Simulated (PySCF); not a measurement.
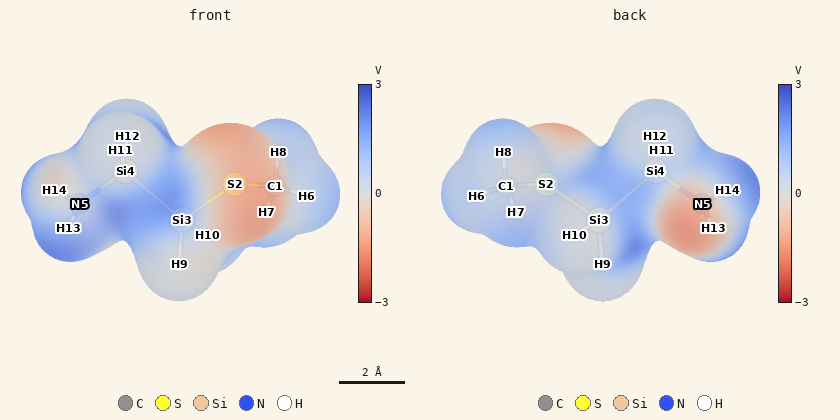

Figure. CH₉NSSi₂ (SMILES CS[SiH2][SiH2]N). The molecular electrostatic potential painted on the density surface at 0.004 e/bohr³, seen from the front and from behind; the colour scale runs from red (negative) to blue (positive).

Geometry: GFN2-xTB, MD frame at 250 fs, 300 K.

Method: PBE0/pcSseg-1, SCF density, gas phase, non-relativistic (PySCF 2.14.0).

The calculation's input:

```
{"job": {"kind": "nmr", "xc": "PBE0", "basis": "pcSseg-1", "pop": false}, "charge": 0, "multiplicity": 1}
C     -2.937900    -0.973300    -0.409200
S     -1.766700    -0.554500     0.918900
Si    -0.146100     0.308900    -0.195700
Si     1.651800    -1.011500     0.371500
N      3.055200    -0.122200    -0.325000
H     -3.911700    -0.617200    -0.137500
H     -2.646400    -0.412300    -1.333400
H     -2.974200    -2.070700    -0.435800
H     -0.144600     1.809600    -0.009200
H     -0.871600     0.370600    -1.466200
H      1.781800    -1.220600     1.808600
H      1.715400    -2.359500    -0.281400
H      3.341700     0.787500    -0.031200
H      3.869500    -0.600000    -0.589600
```

Run with:

```sh
OMP_NUM_THREADS=1 python probes_run.py task.json out
```

Question: Where is the surface potential most negative and most positive?

Answer: The most negative region (about −1.4 V) lies over N5, the most positive (about +2.0 V) over Si3, H13 and H14. N5 is a likely acceptor of a hydrogen bond.

Timing: the PBE0/pcSseg-1 NMR shielding run behind this (14 atoms in its input) took 17 s of wall time on one thread of Arm Neoverse V2, with a peak memory of 0.71 GiB. The host was shared with other jobs, which can slow a run.
